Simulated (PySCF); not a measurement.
# S$_{2}$F$_{2}$ (charge +1): geometry relaxation (part 1 of 2)

The run: geometry relaxation of S$_{2}$F$_{2}$ (Difluorodisulfane), charge +1, multiplicity 2. Method and program: HF/6-31G*, UHF (PySCF 2.14.0).

The atoms were displaced at random from an optimised geometry. The geometry is that of the parent species in another charge or spin state. Figures and captions count atoms from 1; the log counts them from 0 in places.

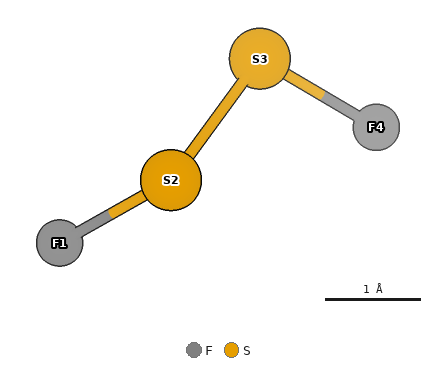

Figure 1. The starting structure (ball-and-stick view, seen at an oblique angle; atoms are numbered from 1 in the order of the input). Bond lengths as drawn: F–S 1.61 to 1.66 Å and S–S 1.91 Å.

## Summary

| quantity | value |
| --- | --- |
| outcome | converged |
| total energy | −993.464984 hartree |
| basis functions | 64 |
| ⟨S²⟩ | 0.780 |
| zero-point energy | 0.007497 hartree |
| wavenumbers, lowest and highest | 136 and 997 cm⁻¹ |
| hardware | 1 thread of Arm Neoverse V2, 24 GiB of memory available, shared host |
| wall time | 68 s |
| peak memory | 0.16 GiB |

## Remarks

Further notes kept with the run: dipole of an ion depends on the origin.

## Input (job.py)
```python
from pyscf import gto, symm
from pyscf.hessian import thermo
from pyscf.geomopt.geometric_solver import kernel as optimise

molecule = gto.Mole()
molecule.atom = [
    ('F', (-1.795345, -0.175363, -0.634815)),
    ('S', (-0.439311, 0.782101, -0.661542)),
    ('S', (1.027179, -0.331234, -0.162561)),
    ('F', (1.203661, -0.306130, 1.441625)),
]
molecule.max_memory = 1860
molecule.charge = 1
molecule.verbose = 3
molecule.basis = '6-31g*'
molecule.spin = 1
molecule.build()

mf = molecule.UHF()
mf.conv_tol = 1e-10
mf = mf.newton()
converged, mol_eq = optimise(mf, maxsteps=80)
print('converged:', converged)
print(mol_eq.tostring())

mf.reset(mol_eq)
molecule = mol_eq
mf.kernel()
e_tot = mf.e_tot
print(f'total energy: {e_tot:.8f} hartree')
hess = mf.Hessian().kernel()
modes = thermo.harmonic_analysis(molecule, hess)
thermo.dump_normal_mode(molecule, modes)
symm.geom.TOLERANCE = 1e-3  # for the symmetry number
th = thermo.thermo(mf, modes['freq_au'], 298.15, 101325)
thermo.dump_thermo(molecule, th)
```

Launch command:
```bash
OMP_NUM_THREADS=1 python job.py
```

## The program's output
```
#|     Arguments passed to driver run_optimizer():      |#
customengine              <pyscf.geomopt.geometric_solver.PySCFEngine object>
maxiter                   80
----------------------------------------------------------
Custom engine selected.
Bonds will be generated from interatomic distances less than 1.20 times sum of covalent radii
12 internal coordinates being used (instead of 12 Cartesians)
Internal coordinate system (atoms numbered from 1):
Distance 1-2
Distance 2-3
Distance 3-4
Angle 1-2-3
Angle 2-3-4
Dihedral 1-2-3-4
Translation-X 1-4
Translation-Y 1-4
Translation-Z 1-4
Rotation-A 1-4
Rotation-B 1-4
Rotation-C 1-4
<class 'geometric.internal.Distance'> : 3
<class 'geometric.internal.Angle'> : 2
<class 'geometric.internal.Dihedral'> : 1
<class 'geometric.internal.TranslationX'> : 1
<class 'geometric.internal.TranslationY'> : 1
<class 'geometric.internal.TranslationZ'> : 1
<class 'geometric.internal.RotationA'> : 1
<class 'geometric.internal.RotationB'> : 1
<class 'geometric.internal.RotationC'> : 1
> ===== Optimization Info: ====
> Job type: Energy minimization
> Maximum number of optimization cycles: 80
> Initial / maximum trust radius (Angstrom): 0.100 / 0.300
> Convergence Criteria:
> Will converge when all 5 criteria are reached:
>  |Delta-E| < 1.00e-06
>  RMS-Grad  < 3.00e-04
>  Max-Grad  < 4.50e-04
>  RMS-Disp  < 1.20e-03
>  Max-Disp  < 1.80e-03
> === End Optimization Info ===

Geometry optimization cycle 1
Cartesian coordinates (Angstrom)
 Atom        New coordinates             dX        dY        dZ
   F  -1.795345  -0.175363  -0.634815    0.000000  0.000000  0.000000
   S  -0.439311   0.782101  -0.661542    0.000000  0.000000  0.000000
   S   1.027179  -0.331234  -0.162561    0.000000  0.000000  0.000000
   F   1.203661  -0.306130   1.441625    0.000000  0.000000  0.000000

WARN: Mole.unit (angstrom) is changed to Bohr

WARN: HOMO -0.299010414126814 >= LUMO -0.299010414126814

converged SCF energy = -993.437070903917  <S^2> = 0.7806164  2S+1 = 2.0303856
--------------- SecondOrderUHF_Scanner gradients ---------------
         x                y                z
0 F    -0.0477684649    -0.0201357407    -0.0062658461
1 S     0.0757801502    -0.0138827440     0.0148636069
2 S    -0.0405963475     0.0337555859    -0.0598550058
3 F     0.0125846622     0.0002628988     0.0512572451
----------------------------------------------
cycle 1: E = -993.437070904  dE = -993.437  norm(grad) = 0.134308
Step    0 : Gradient = 6.715e-02/7.981e-02 (rms/max) Energy = -993.4370709039
Hessian Eigenvalues: 2.30000e-02 5.00000e-02 5.00000e-02 ... 4.11399e-01 4.77637e-01 4.85923e-01

Geometry optimization cycle 2
Cartesian coordinates (Angstrom)
 Atom        New coordinates             dX        dY        dZ
   F  -1.680726  -0.198867  -0.543574    0.114619 -0.023504  0.091241
   S  -0.446790   0.821838  -0.691063   -0.007479  0.039737 -0.029521
   S   1.027708  -0.340498  -0.173962    0.000529 -0.009264 -0.011401
   F   1.095992  -0.313099   1.391306   -0.107669 -0.006969 -0.050319
converged SCF energy = -993.451627872807  <S^2> = 0.7708435  2S+1 = 2.020736
--------------- SecondOrderUHF_Scanner gradients ---------------
         x                y                z
0 F    -0.0190230088    -0.0104067182    -0.0024847375
1 S     0.0398246299    -0.0104657029     0.0098302110
2 S    -0.0254992879     0.0193135868    -0.0301281419
3 F     0.0046976668     0.0015588343     0.0227826684
----------------------------------------------
cycle 2: E = -993.451627873  dE = -0.014557  norm(grad) = 0.0688694
Step    1 : Displace = 9.863e-02/1.484e-01 (rms/max) Trust = 1.000e-01 (=) Grad = 3.443e-02/4.394e-02 (rms/max) E (change) = -993.4516278728 (-1.456e-02) Quality = 1.215
Hessian Eigenvalues: 2.31024e-02 5.00000e-02 5.00000e-02 ... 3.20357e-01 4.41378e-01 4.97313e-01

Geometry optimization cycle 3
Cartesian coordinates (Angstrom)
 Atom        New coordinates             dX        dY        dZ
   F  -1.567564  -0.206045  -0.391727    0.113162 -0.007178  0.151847
   S  -0.460993   0.830750  -0.787778   -0.014202  0.008912 -0.096715
   S   1.084219  -0.289726  -0.178131    0.056510  0.050772 -0.004170
   F   0.940522  -0.365605   1.340343   -0.155470 -0.052506 -0.050962
converged SCF energy = -993.457875738896  <S^2> = 0.77892737  2S+1 = 2.0287211
--------------- SecondOrderUHF_Scanner gradients ---------------
         x                y                z
0 F     0.0108964255     0.0036172548    -0.0049265697
1 S    -0.0054082471    -0.0028857990     0.0041013137
2 S    -0.0101457022    -0.0032940402     0.0099765457
3 F     0.0046575238     0.0025625844    -0.0091512897
----------------------------------------------
cycle 3: E = -993.457875739  dE = -0.00624787  norm(grad) = 0.0231475
Step    2 : Displace = 1.422e-01/1.898e-01 (rms/max) Trust = 1.414e-01 (+) Grad = 1.157e-02/1.461e-02 (rms/max) E (change) = -993.4578757389 (-6.248e-03) Quality = 1.066
Hessian Eigenvalues: 1.41364e-02 5.00000e-02 5.00000e-02 ... 3.88819e-01 4.43638e-01 5.55142e-01

Geometry optimization cycle 4
Cartesian coordinates (Angstrom)
 Atom        New coordinates             dX        dY        dZ
   F  -1.497858  -0.168263  -0.199660    0.069706  0.037782  0.192067
   S  -0.457768   0.738720  -0.939193    0.003225 -0.092030 -0.151415
   S   1.197163  -0.130428  -0.147196    0.112944  0.159298  0.030936
   F   0.754647  -0.470655   1.268755   -0.185875 -0.105050 -0.071588
converged SCF energy = -993.462384842206  <S^2> = 0.78218183  2S+1 = 2.031927
--------------- SecondOrderUHF_Scanner gradients ---------------
         x                y                z
0 F     0.0050576960    -0.0012763870    -0.0002625049
1 S    -0.0164967939     0.0115574332    -0.0103182947
2 S     0.0030658475    -0.0141034941     0.0261115006
3 F     0.0083732503     0.0038224479    -0.0155307010
----------------------------------------------
cycle 4: E = -993.462384842  dE = -0.0045091  norm(grad) = 0.0418988
Step    3 : Displace = 2.024e-01/2.307e-01 (rms/max) Trust = 2.000e-01 (+) Grad = 2.095e-02/2.983e-02 (rms/max) E (change) = -993.4623848422 (-4.509e-03) Quality = 1.217
Hessian Eigenvalues: 1.27763e-02 5.00000e-02 5.00000e-02 ... 4.07396e-01 5.02367e-01 5.34091e-01

Geometry optimization cycle 5
Cartesian coordinates (Angstrom)
 Atom        New coordinates             dX        dY        dZ
   F  -1.485468  -0.121891  -0.114094    0.012390  0.046372  0.085566
   S  -0.438181   0.627806  -1.003519    0.019586 -0.110914 -0.064326
   S   1.253260  -0.007845  -0.113305    0.056097  0.122584  0.033891
   F   0.666574  -0.528696   1.213625   -0.088073 -0.058042 -0.055131
converged SCF energy = -993.463855975473  <S^2> = 0.77345919  2S+1 = 2.0233232
--------------- SecondOrderUHF_Scanner gradients ---------------
         x                y                z
0 F    -0.0053216192    -0.0037422426     0.0059594537
1 S    -0.0033224477     0.0066138339    -0.0098450750
2 S     0.0073113894    -0.0050212744     0.0113841112
3 F     0.0013326775     0.0021496831    -0.0074984900
----------------------------------------------
cycle 5: E = -993.463855975  dE = -0.00147113  norm(grad) = 0.0223705
Step    4 : Displace = 1.215e-01/1.310e-01 (rms/max) Trust = 2.828e-01 (+) Grad = 1.119e-02/1.443e-02 (rms/max) E (change) = -993.4638559755 (-1.471e-03) Quality = 0.852
Hessian Eigenvalues: 1.89255e-02 5.00000e-02 5.00000e-02 ... 3.55002e-01 4.58262e-01 5.37118e-01

Geometry optimization cycle 6
Cartesian coordinates (Angstrom)
 Atom        New coordinates             dX        dY        dZ
   F  -1.502299  -0.132548  -0.148249   -0.016831 -0.010656 -0.034155
   S  -0.438831   0.652432  -0.977009   -0.000650  0.024625  0.026510
   S   1.236678  -0.041895  -0.136200   -0.016581 -0.034051 -0.022896
   F   0.700636  -0.508615   1.244165    0.034063  0.020082  0.030540
converged SCF energy = -993.464558365044  <S^2> = 0.77620203  2S+1 = 2.0260326
--------------- SecondOrderUHF_Scanner gradients ---------------
         x                y                z
0 F    -0.0031946111    -0.0018760062     0.0031888832
1 S    -0.0028182554     0.0046525061    -0.0073617380
2 S     0.0055378163    -0.0013434382     0.0031721226
3 F     0.0004750502    -0.0014330618     0.0010007322
----------------------------------------------
cycle 6: E = -993.464558365  dE = -0.00070239  norm(grad) = 0.0123892
Step    5 : Displace = 4.262e-02/4.933e-02 (rms/max) Trust = 3.000e-01 (+) Grad = 6.195e-03/9.153e-03 (rms/max) E (change) = -993.4645583650 (-7.024e-04) Quality = 1.465
Hessian Eigenvalues: 1.04430e-02 5.00000e-02 5.00000e-02 ... 3.22628e-01 4.51316e-01 6.23376e-01

Geometry optimization cycle 7
Cartesian coordinates (Angstrom)
 Atom        New coordinates             dX        dY        dZ
   F  -1.530468  -0.160734  -0.225650   -0.028169 -0.028186 -0.077402
   S  -0.431716   0.710634  -0.893239    0.007115  0.058202  0.083770
   S   1.200036  -0.132923  -0.180431   -0.036642 -0.091027 -0.044231
   F   0.758333  -0.447603   1.282027    0.057697  0.061012  0.037862
converged SCF energy = -993.464621545254  <S^2> = 0.78471959  2S+1 = 2.0344233
--------------- SecondOrderUHF_Scanner gradients ---------------
         x                y                z
0 F     0.0012563125    -0.0006247632    -0.0018916756
1 S    -0.0030312621     0.0023715623     0.0009391724
2 S     0.0018726895    -0.0026465594    -0.0028322720
3 F    -0.0000977400     0.0008997604     0.0037847752
----------------------------------------------
cycle 7: E = -993.464621545  dE = -6.31802e-05  norm(grad) = 0.00741071
Step    6 : Displace = 9.715e-02/9.913e-02 (rms/max) Trust = 3.000e-01 (=) Grad = 3.705e-03/4.305e-03 (rms/max) E (change) = -993.4646215453 (-6.318e-05) Quality = 0.112
Hessian Eigenvalues: 2.87733e-02 5.00000e-02 5.00000e-02 ... 3.21229e-01 4.48200e-01 6.05417e-01

Geometry optimization cycle 8
Cartesian coordinates (Angstrom)
 Atom        New coordinates             dX        dY        dZ
   F  -1.514440  -0.146813  -0.185138    0.016028  0.013921  0.040513
   S  -0.430295   0.678439  -0.928634    0.001421 -0.032195 -0.035395
   S   1.218747  -0.087766  -0.163766    0.018711  0.045157  0.016665
   F   0.722173  -0.474487   1.260245   -0.036160 -0.026884 -0.021783
converged SCF energy = -993.464973233038  <S^2> = 0.78023375  2S+1 = 2.0300086
--------------- SecondOrderUHF_Scanner gradients ---------------
         x                y                z
0 F     0.0004185539     0.0008329032    -0.0007031586
1 S    -0.0004565366    -0.0011488884     0.0009897265
2 S     0.0005794071     0.0007528037    -0.0017375480
3 F    -0.0005414245    -0.0004368186     0.0014509801
----------------------------------------------
cycle 8: E = -993.464973233  dE = -0.000351688  norm(grad) = 0.00322212
Step    7 : Displace = 4.869e-02/5.156e-02 (rms/max) Trust = 4.857e-02 (-) Grad = 1.611e-03/1.980e-03 (rms/max) E (change) = -993.4649732330 (-3.517e-04) Quality = 0.765
Hessian Eigenvalues: 3.67370e-02 5.00000e-02 5.00000e-02 ... 3.20009e-01 4.47278e-01 5.86187e-01

Geometry optimization cycle 9
Cartesian coordinates (Angstrom)
 Atom        New coordinates             dX        dY        dZ
   F  -1.511387  -0.148335  -0.182733    0.003054 -0.001522  0.002405
   S  -0.430810   0.681333  -0.931121   -0.000515  0.002894 -0.002486
   S   1.217579  -0.088074  -0.162312   -0.001168 -0.000309  0.001453
   F   0.720802  -0.475550   1.258873   -0.001371 -0.001063 -0.001372
converged SCF energy = -993.464982360617  <S^2> = 0.78019689  2S+1 = 2.0299723
```
